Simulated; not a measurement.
Run report: GeHO, geometry relaxation

System: GeHO, multiplicity 2.
Method: wB97X-V/def2-SVP, UKS.

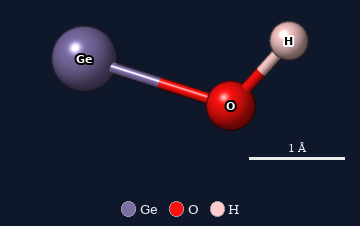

Fig. 1: The starting structure (ball-and-stick view, seen at a tilt). Sticks mark near contacts. Bond lengths as drawn: Ge–O 1.79 Å and H–O 0.96 Å.

Input
```yaml
crystal:
  periodic: [false, false, false]
  atoms:
    - symbol: Ge
      position_ang: [-0.316400, -0.895800, 0.855300]
    - symbol: O
      position_ang: [1.281900, -0.142300, 0.570200]
    - symbol: H
      position_ang: [1.366400, 0.513200, -0.127900]
basis:
  gaussian:
    orbitals: def2-SVP
magnetization:
  spin_polarized: true
  initial_magnetization: 1
hamiltonian:
  xc: {name: wB97X-V}
relax: {}
```

Launched with:
```bash
dft run input.yaml --threads 1 --pin off --max-ram 3480MiB --events-out events.jsonl --progress --plain --runs-dir runs
```

The program's output
```
The last accepted step is kept in runs//last_step.txt (removed where the run ends without a failure and the disk answers)
Functional definition: wB97X-V
  name "wB97X-V"
  parameter omega = 0.3/bohr
  parameter cx = 0.167
  parameter cx1 = 0.603
  parameter cx2 = 1.194
  parameter css0 = 0.556
  parameter css1 = -0.257
  parameter cos0 = 1.219
  parameter cos1 = -1.850
  parameter b = 6.0
  parameter c = 0.01
  exchange = spin_sum(e_x_unif_sr(omega)*poly(b97_u_x, 1 - cx, cx1, cx2)) + cx*exact_x_sr(omega) + exact_x_lr(omega)
  correlation = spin_sum(e_c_pw_same_spin*poly(b97_u_same, css0, css1))
      + integral(e_c_pw_opposite_spin*poly(b97_u_opposite, cos0, cos1)) + vv10(b, c)
529 factors; integrals over basis functions are off by at most 3.8e-4 eV
133 factors; integrals over basis functions are off by at most 2.4e-6 eV
mean field evaluation 1: about -58562.2644 eV, gradient 3.2e1 eV
mean field evaluation 2: about -58558.1997 eV, gradient 4.6e1 eV
mean field evaluation 4: about -58565.9876 eV, gradient 3.9e-1 eV
mean field evaluation 8: about -58565.9927 eV, gradient 3.2e-2 eV
mean field evaluation 16: about -58565.9927 eV, gradient 1.6e-5 eV
mean field -58565.99273294 eV, -2152.2605354800 hartree, gradient 1.6e-5 eV, S^2 0.753242; 1 other end points of the search recorded, 0 dependent functions left out
the calculation of the forces begins
reference -58565.99273243 eV, -2152.2605354611 hartree; 21, 20 occupied and 30, 31 virtual orbitals, 529 factors
relax step   1: F+E_penalty+E_count = -58565.99273294 eV  Δ(F+E_penalty+E_count) = +0.000e0 eV  max|allowed force component| = 3.218e-1 eV/Å  Δτ_max = 0.0000 Å  (55 SCF iters, accepted)
these checks for a lower state are left out or cut short: starts, cluster_reference, orbital_swaps, neighbouring_geometries, increment
529 factors; integrals over basis functions are off by at most 3.7e-4 eV
133 factors; integrals over basis functions are off by at most 2.4e-6 eV
mean field -58565.99639583 eV, -2152.2606700888 hartree, gradient 2.1e-5 eV, S^2 0.753245; 0 other end points of the search recorded, 0 dependent functions left out
the calculation of the forces begins
reference -58565.99639532 eV, -2152.2606700699 hartree; 21, 20 occupied and 30, 31 virtual orbitals, 529 factors
relax step   2: F+E_penalty+E_count = -58565.99639583 eV  Δ(F+E_penalty+E_count) = -3.663e-3 eV  max|allowed force component| = 1.114e-1 eV/Å  Δτ_max = 0.0081 Å  (45 SCF iters, accepted)
these checks for a lower state are left out or cut short: starts, cluster_reference, orbital_swaps, neighbouring_geometries, increment
529 factors; integrals over basis functions are off by at most 3.7e-4 eV
133 factors; integrals over basis functions are off by at most 2.4e-6 eV
mean field evaluation 32: about -58565.9981 eV, gradient 2.0e-5 eV
mean field -58565.99811386 eV, -2152.2607332249 hartree, gradient 8.4e-6 eV, S^2 0.753251; 0 other end points of the search recorded, 0 dependent functions left out
the calculation of the forces begins
reference -58565.99811334 eV, -2152.2607332060 hartree; 21, 20 occupied and 30, 31 virtual orbitals, 529 factors
relax step   3: F+E_penalty+E_count = -58565.99811386 eV  Δ(F+E_penalty+E_count) = -1.718e-3 eV  max|allowed force component| = 7.497e-2 eV/Å  Δτ_max = 0.0137 Å  (46 SCF iters, accepted)
these checks for a lower state are left out or cut short: starts, cluster_reference, orbital_swaps, neighbouring_geometries, increment
529 factors; integrals over basis functions are off by at most 3.7e-4 eV
133 factors; integrals over basis functions are off by at most 2.4e-6 eV
mean field -58565.99824192 eV, -2152.2607379310 hartree, gradient 1.9e-5 eV, S^2 0.753251; 0 other end points of the search recorded, 0 dependent functions left out
the calculation of the forces begins
reference -58565.99824140 eV, -2152.2607379121 hartree; 21, 20 occupied and 30, 31 virtual orbitals, 529 factors
relax step   4: F+E_penalty+E_count = -58565.99824192 eV  Δ(F+E_penalty+E_count) = -1.281e-4 eV  max|allowed force component| = 5.298e-2 eV/Å  Δτ_max = 0.0063 Å  (46 SCF iters, accepted)
these checks for a lower state are left out or cut short: starts, cluster_reference, orbital_swaps, neighbouring_geometries, increment
529 factors; integrals over basis functions are off by at most 3.7e-4 eV
133 factors; integrals over basis functions are off by at most 2.4e-6 eV
mean field -58565.99831223 eV, -2152.2607405149 hartree, gradient 9.0e-6 eV, S^2 0.753251; 0 other end points of the search recorded, 0 dependent functions left out
the calculation of the forces begins
reference -58565.99831171 eV, -2152.2607404960 hartree; 21, 20 occupied and 30, 31 virtual orbitals, 529 factors
relax step   5: F+E_penalty+E_count = -58565.99831223 eV  Δ(F+E_penalty+E_count) = -7.031e-5 eV  max|allowed force component| = 5.727e-4 eV/Å  Δτ_max = 0.0016 Å  (43 SCF iters, accepted)
529 factors; integrals over basis functions are off by at most 3.7e-4 eV
133 factors; integrals over basis functions are off by at most 2.4e-6 eV
mean field evaluation 64: about -58565.9983 eV, gradient 1.2e-2 eV
```

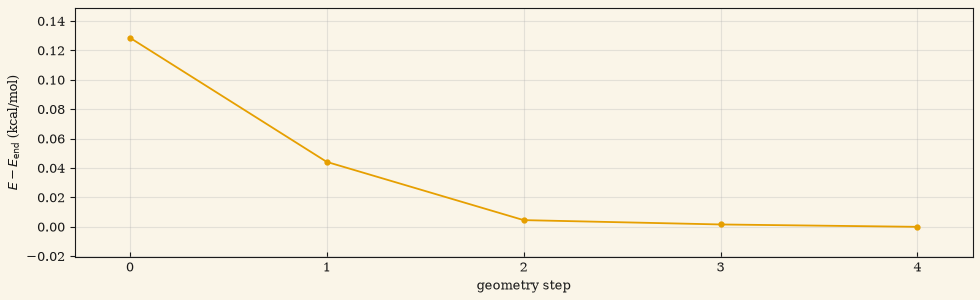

Fig. 2: Progress of the relaxation, step by step (the first geometry is step 0 here and step 1 in the log).

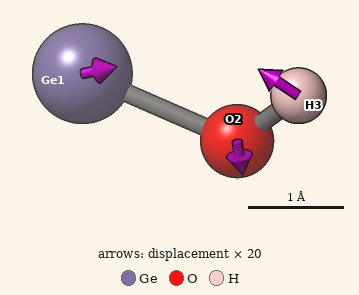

Fig. 3: The starting structure with the displacements as pink arrows, magnified 20 times (ball-and-stick view, seen at a tilt). The two geometries are laid on each other by the best rigid fit. The atom that moves furthest after the best rigid fit is H3 (0.026 Å). Largest moves by element: H 0.026 Å, Ge 0.021 Å, O 0.021 Å. Among the contacts that change: Ge1–O2 1.790 → 1.782 Å, O2–H3 0.961 → 0.967 Å. Among the angles that change: Ge1–O2–H3 118.8° → 115.3°. After 4 geometry steps the energy has fallen by 0.13 kcal/mol. The largest force component goes from 0.32 to 0.00057 eV/Å. (Atoms are counted from 1 in the order of the input.)

```
mean field -58565.99831223 eV, -2152.2607405149 hartree, gradient 9.0e-6 eV, S^2 0.753251; 2 other end points of the search recorded, 0 dependent functions left out
the calculation of the forces begins
reference -58565.99831171 eV, -2152.2607404960 hartree; 21, 20 occupied and 30, 31 virtual orbitals, 529 factors
Total energy: -58565.99831171 eV, -2152.2607404960 hartree
Atom 0 at    -0.306693    -0.881395     0.842665 Å, force     0.000003     0.000016    -0.000017 eV/Å
Atom 1 at     1.297087    -0.148886     0.582740 Å, force     0.000067     0.000522    -0.000556 eV/Å
Atom 2 at     1.341506     0.505381    -0.127805 Å, force    -0.000070    -0.000538     0.000573 eV/Å
Dipole moment:    -0.119407     0.157887    -0.216316 e Å
```

Trajectory as extended XYZ (Å, eV, eV/Å), 5 frames, from step=1 to step=5
```
3
Properties=species:S:1:pos:R:3:forces:R:3 step=1 energy=-58565.99273
Ge   -0.3164   -0.8958    0.8553    0.2281   0.1567  -0.0952
O     1.2819   -0.1423    0.5702   -0.1296  -0.3218   0.3123
H     1.3664    0.5132   -0.1279   -0.0985   0.1651  -0.2172
3
Properties=species:S:1:pos:R:3:forces:R:3 step=2 energy=-58565.99640
Ge   -0.3119   -0.8906    0.8511    0.0729   0.0675  -0.0497
O     1.2851   -0.1456    0.5750    0.0049  -0.0989   0.1114
H     1.3587    0.5113   -0.1285   -0.0779   0.0314  -0.0617
3
Properties=species:S:1:pos:R:3:forces:R:3 step=3 energy=-58565.99811
Ge   -0.3066   -0.8830    0.8445   -0.0544  -0.0172   0.0003
O     1.2927   -0.1488    0.5811    0.0750   0.0358  -0.0139
H     1.3457    0.5069   -0.1280   -0.0206  -0.0186   0.0136
3
Properties=species:S:1:pos:R:3:forces:R:3 step=4 energy=-58565.99824
Ge   -0.3076   -0.8816    0.8425    0.0513   0.0226  -0.0073
O     1.2987   -0.1487    0.5831   -0.0530  -0.0161  -0.0004
H     1.3409    0.5054   -0.1280    0.0017  -0.0064   0.0077
3
Properties=species:S:1:pos:R:3:forces:R:3 step=5 energy=-58565.99831
Ge   -0.3067   -0.8814    0.8427    0.0000   0.0000   0.0000
O     1.2971   -0.1489    0.5827    0.0001   0.0005  -0.0006
H     1.3415    0.5054   -0.1278   -0.0001  -0.0005   0.0006
```

Key numbers

```csv
quantity,value
outcome,converged
total energy,−2152.260740 hartree
basis functions,51
largest force,0.001 eV/Å
⟨S²⟩,0.753
SCF solution under orbital rotations,stable
dipole moment,1.41 D
hardware,"1 thread of Arm Neoverse V2, 24 GiB of memory available, shared host"
wall time,30 s
peak memory,0.18 GiB
```
